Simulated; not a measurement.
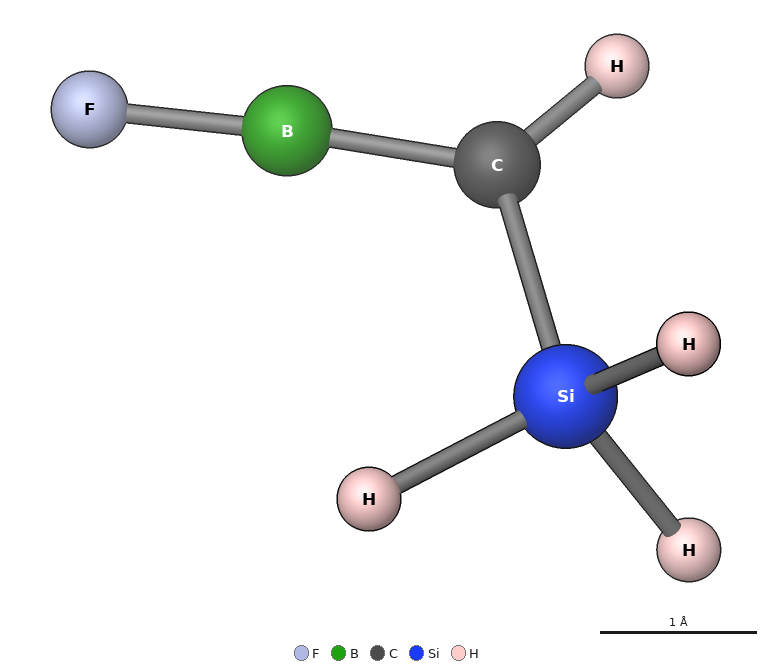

Rendered structure (ball-and-stick style). Every bond is drawn as one stick, whatever its order.

The computed structure is the end point of a PBE0-D4/def2-TZVP optimisation. No frequency run is at hand to confirm it as a minimum.

> Count the atoms of each element.

CH4BFSi, 8 atoms: 1 carbon, 4 hydrogen, 1 boron, 1 fluorine and 1 silicon.

> Give the symmetry (Schoenflies symbol).

Cs.

More results for the same structure follow; atom numbers are the same in all pictures, views and colours differ.

### Geometry

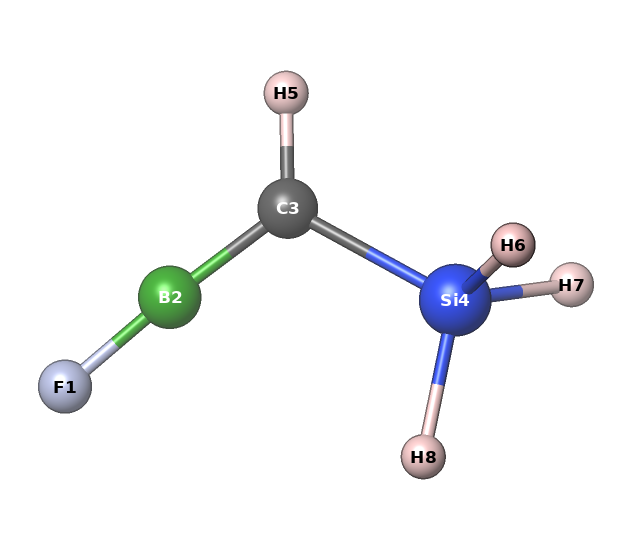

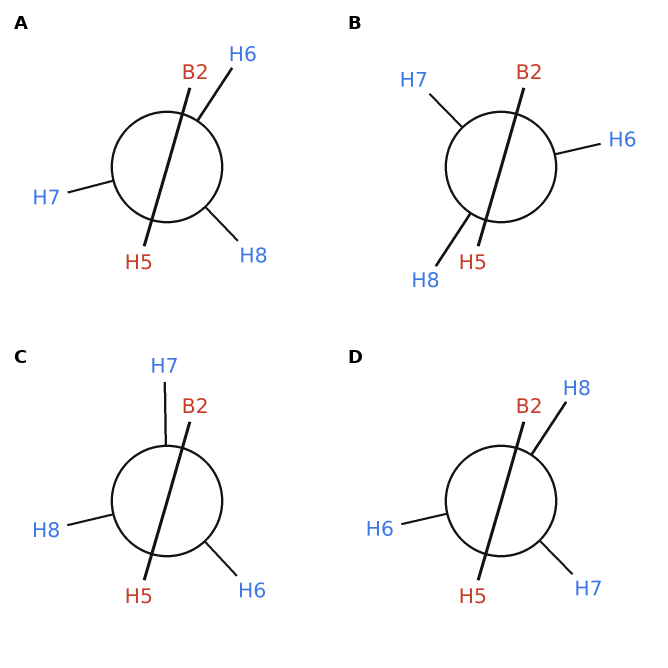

Atoms fade into the background with distance from the viewer. Bonds that would overlap in a projection are set slightly apart. No frequency run is at hand to confirm it as a minimum.

> Which Newman projection shows the view along C3–Si4, with C3 in front?

D. The torsion angle B2–C3–Si4–H6 is −119°, anticlinal.

### Dipole moment

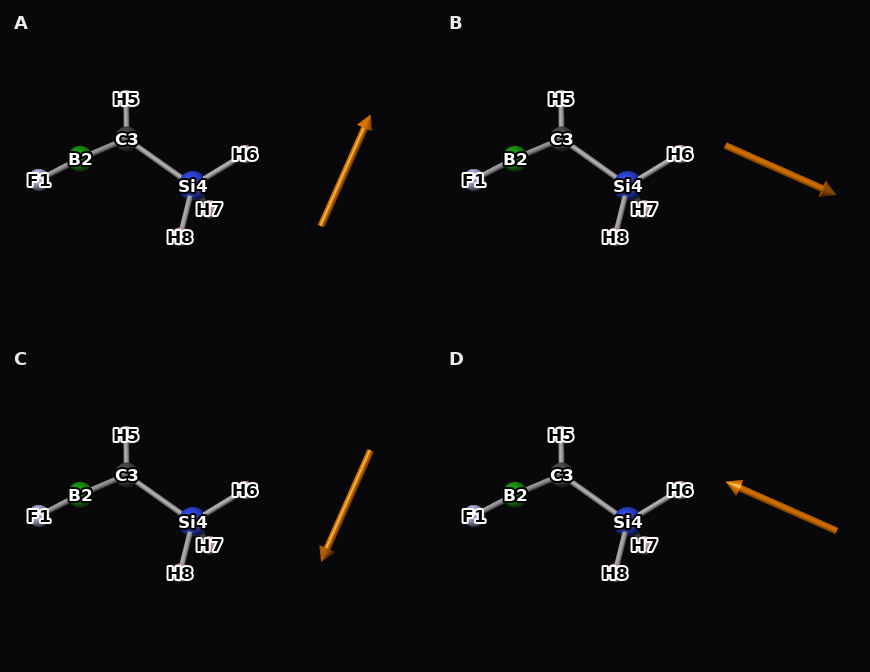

The same molecule four times, each with an arrow. No frequency run is at hand to confirm it as a minimum. Method: RKS PBE0-D4/def2-TZVP.

> Which arrow points along the dipole moment, from the negative to the positive end?

D. The dipole moment is 1.20 D; it points from the side of H6, H7 to the side of F1 (the outermost atoms at the two ends).

### Electronic properties

No frequency run is at hand to confirm it as a minimum. Properties computed with RKS PBE0-D4/def2-TZVPP.

> Estimate the dispersion correction.

−11.8 kJ/mol.

> Give the HOMO energy (Kohn–Sham orbital) at this level.

−6.89 eV.

> Give the HOMO–LUMO gap at this level.

6.26 eV.

### Charges

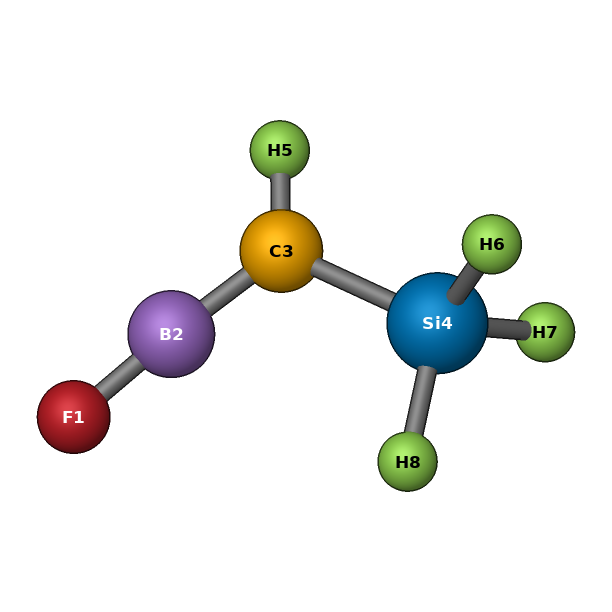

The questions are on Mulliken charges. No frequency run is at hand to confirm it as a minimum. Level of theory: RKS PBE0-D4/def2-TZVP.

> Which atom carries the highest charge (most positive or least negative)?

B2 (0.18 e).

> And the lowest?

C3 (−0.23 e).

List the Mulliken charges.

| atom | value (e) |
| --- | --- |
| F1 | −0.18 |
| B2 | 0.18 |
| C3 | −0.23 |
| Si4 | 0.16 |
| H5 | 0.16 |
| H6 | −0.03 |
| H7 | −0.03 |
| H8 | −0.04 |

Mulliken values depend strongly on the basis set and can even reverse the polarity of a bond.

Wall time of the runs with 8 atoms in the input: PBE0-D4/def2-TZVPP, 2.5 s; PBE0-D4/def2-TZVP, 81 s. They ran on 2 threads of Arm Neoverse V1. Launch command: `dft run in.yaml --threads 2 --pin off --events-out ev --progress --plain --max-ram 4352MiB`. This isn't a like-for-like benchmark. The hosts were shared, so the times are rough. The program was a development build.
